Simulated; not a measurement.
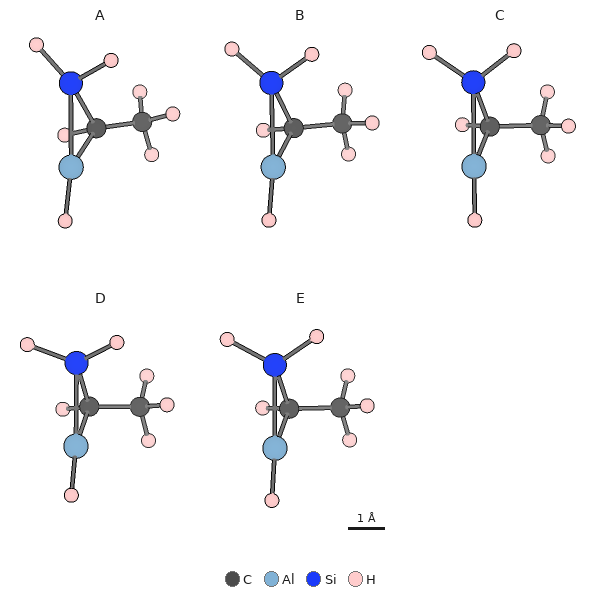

5 geometries from one relaxation of C$_{2}$H$_{7}$AlSi (coarse preliminary run), in shuffled order. Style: ball-and-stick. Shown from a free direction.

The start comes from a force field.

All numbers below come from RKS PBE-D4/def2-SVP. Set-up: force threshold 0.03 eV/Å; at most 200 steps.

Put them in the order of the run, from the start to the converged end.

D, E, C, B, A. They are steps 0, 1, 4, 7, 13, at +71.1 kJ/mol, +18.6 kJ/mol, +6.01 kJ/mol, +3.14 kJ/mol relative to the last. The energy falls by 71.1 kJ/mol in 11 accepted moves (13 points after the start). Largest force component: 2.3 eV/Å at the start, 0.012 eV/Å at the end. The line search rejected the trial steps at points 9, 11 of the run, counted from 0. An H atom moves most after the best rigid fit: 0.67 Å. By element the largest moves are H 0.67 Å, C 0.35 Å, Al 0.26 Å, Si 0.26 Å. Among the contacts that change: C–Si 1.873 → 1.946 Å, C–C 1.475 → 1.522 Å, C–H 1.085 → 1.129 Å, C–H 1.147 → 1.112 Å. Bond angles that change, for instance: Al–Si–H 109.4° → 137.4°, C–C–Al 113.8° → 139.7°, Al–C–H 114.2° → 94.3°. The run took 28 s on 2 threads of Arm Neoverse V1 (shared host).
